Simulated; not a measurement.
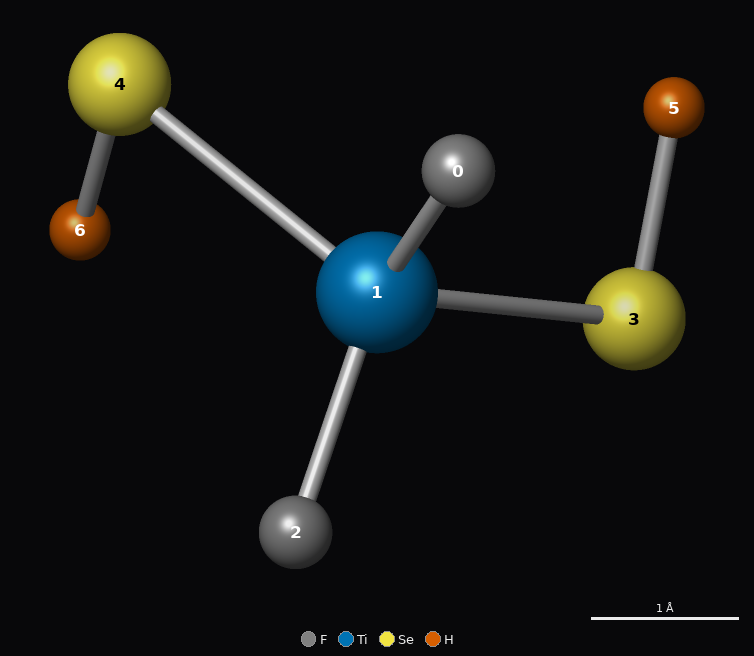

Starting geometry of the run. Atoms are numbered from 0, in the order of the input.

Input file:

```yaml
crystal:
  periodic: [false, false, false]
  atoms:
    - {symbol: F, position_ang: [-0.187407, -2.163445, -0.227601]}
    - {symbol: Ti, position_ang: [0.293084, -0.563705, 0.262978]}
    - {symbol: F, position_ang: [1.535892, -0.450230, 1.476772]}
    - {symbol: Se, position_ang: [-1.559613, 0.652231, 1.212244]}
    - {symbol: Se, position_ang: [0.980472, 0.492946, -1.792054]}
    - {symbol: H, position_ang: [-2.380944, 0.278049, 0.048358]}
    - {symbol: H, position_ang: [1.379718, 1.686153, -1.026496]}
basis:
  gaussian: {orbitals: "6-31G*"}
hamiltonian: {xc: {name: r2SCAN}, dispersion: d3bjatm}
md: {timestep: 0.5 fs, n_steps: 30, ensemble: nvt_langevin, temperature: 1500, initial_velocities: maxwell_boltzmann, friction: 0.01, seed: 909}
```

It was started with:

```sh
dft run in.yaml --threads 4 --pin off --events-out ev --progress --plain --max-ram 11315MiB
```

Output (its end):

```
mean field -159265.61925610 eV, -5852.9035535475 hartree, gradient 1.7e-5 eV, S^2 0.000000; 0 other end points of the search recorded, 0 dependent functions left out
the calculation of the forces begins
reference -159265.61928123 eV, -5852.9035544711 hartree; 55, 55 occupied and 85, 85 virtual orbitals, 1490 factors
1490 factors; their error is unknown
mean field -159265.61925610 eV, -5852.9035535475 hartree, gradient 1.8e-5 eV, S^2 0.000000; 1 other end points of the search recorded, 0 dependent functions left out
the calculation of the forces begins
reference -159265.61928123 eV, -5852.9035544711 hartree; 55, 55 occupied and 85, 85 virtual orbitals, 1490 factors
md step    30: t =    15.00 fs  T =   658.6 K  F+E_penalty+E_count = -159265.67819074 eV  E_kin = 0.595888 eV  (41 SCF iters)
Total energy: -159265.67821587 eV, -5852.9057202794 hartree
Atom 0 at    -0.379629    -2.111780    -0.093207 Å, force     0.489328     0.128733     0.113587 eV/Å
Atom 1 at     0.335410    -0.561298     0.307992 Å, force    -0.802001    -0.106661    -1.349937 eV/Å
Atom 2 at     1.590187    -0.309688     1.443309 Å, force     0.639871    -0.152322     0.666181 eV/Å
Atom 3 at    -1.522109     0.666953     1.148235 Å, force     0.284620     0.506302     1.298107 eV/Å
Atom 4 at     0.938291     0.479408    -1.829881 Å, force     0.013928    -0.227796     0.282874 eV/Å
Atom 5 at    -2.192372     0.555366    -0.110066 Å, force    -0.592380    -0.154318    -1.002082 eV/Å
Atom 6 at     1.795870     1.444770    -1.103691 Å, force    -0.033367     0.006062    -0.008730 eV/Å
Dipole moment:     0.091510     0.044419     0.009703 e Å
```

Self-consistency was reached.

The run behind this (7 atoms in its input) took 2.5 min of wall time on 4 threads of Arm Neoverse V2. The host was shared with other jobs. The program was a development build.
